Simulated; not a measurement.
**TaS₂ (slab): density, localisation and related maps**

Input

```
crystal:
  lattice:
    - [3.3080458877, 0.0, 0.0]
    - [-1.6540229439, 2.8648517756, 0.0]
    - [0.0, 0.0, 32.0]
  atoms:
    - { symbol: Ta, position: [0.0, 0.0, 0.5] }
    - { symbol: S, position: [0.3333333333, 0.6666666667, 0.5491029262] }
    - { symbol: S, position: [0.3333333333, 0.6666666667, 0.4508970738] }
  periodic: [true, true, false]
basis:
  ecutwfc: 420
kpoints:
  mp_grid: { grid: [15, 15, 1] }
hamiltonian:
  xc: pbe
  pseudopotentials: { kind: paw, paw: { folder: soft_1 } }
  dispersion: d3bj
scf:
  occupations: { method: gaussian, width: 0.1 }
output:
  forces: true
  stress: true
  eigenvalues: true
  write_density: true
  write_potential: true
  elf: true
  volumetric_format: npy
relax:
  adjacent_minimum: "off"
  f_tol: 0.005
  max_steps: 80
  cell: { stress_2d_tol: 0.02 }
```

Launched as:

```sh
dft run input.yaml --threads 1 --pin off --max-ram 3072MiB --backend cpu --events-out ev --progress --plain --runs-dir out
```

Computed without spin polarisation; PAW files of the earlier set (soft_1).

Method: DFT PBE+D3(BJ), scalar-relativistic, plane waves, PAW.

The density is the valence pseudo-density of a PAW calculation; it isn't the true density close to the nuclei.

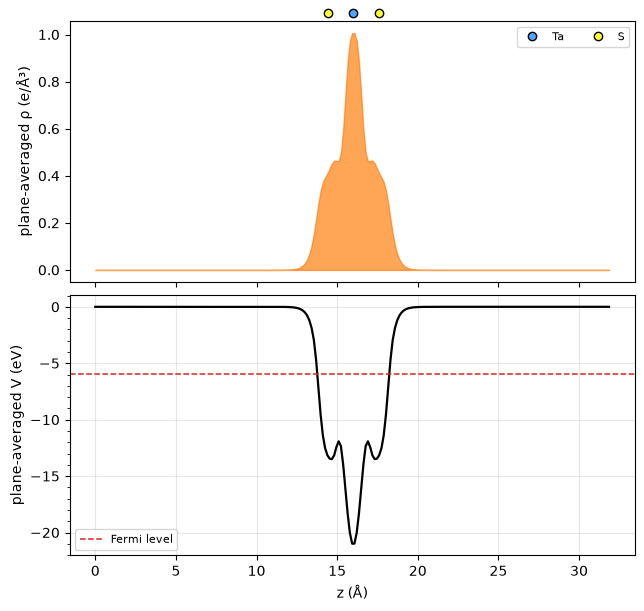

Figure 1. Plane average of the electrostatic potential energy of an electron and of the valence electron density across the slab. Circles mark the heights of the atoms.

**What is the work function?**

The potential is flat in the vacuum, 5.91 eV above the Fermi level; this is the work function, the same on both faces.

**What are the slab's thickness and the vacuum gap?**

The outermost nuclei are 3.1 Å apart, in 3 atomic planes; the vacuum between periodic images is 28.9 Å wide.

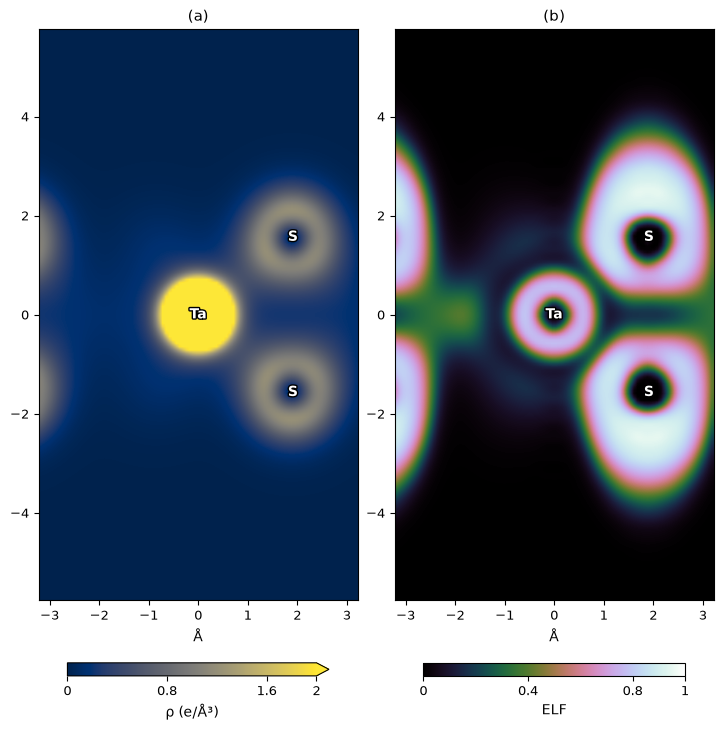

Figure 2. (a) valence charge density (pseudo); (b) ELF on the (110) plane of the calculation cell, a cut from vacuum to vacuum.

**Describe what can be read from this map.**

- The section cuts through Ta and S sites.
- Ta–S (2.47 Å): ρ at the midpoint is about 0.54 e/Å³; the ELF peaks at about 0.85 in the valence shell of S, 0.8 Å from its nucleus, and is about 0.45 at the midpoint.
- The density dies away to nearly zero in the vacuum.
- The features right at Ta lie inside the PAW spheres, where the map follows smoothed inner orbitals and isn't to be read closely.

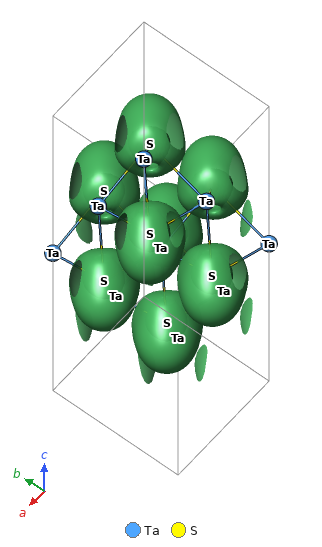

Figure 3. Isosurface of the ELF at 0.75 (green), seen at an oblique angle. Core shells and regions of very low density are left out. Sticks mark near contacts.

**Identify the bonds, lone pairs and shells in this picture.**

The surface consists of two regions wrapped around S (the valence shell of each), counted in one cell of 3 atoms. Counts are for one cell; the picture repeats the cell along the surface.

**Metal or insulator at this level of theory?**

It is gapless in this calculation (a metal or semimetal).

Run time: a run of the PBE+D3(BJ) cell relaxation behind this (3 atoms in its input) took 83 s of wall time on one thread of Arm Neoverse V1, with a peak memory of 0.48 GiB. The host was shared, so the time is rough. The program was a development build.
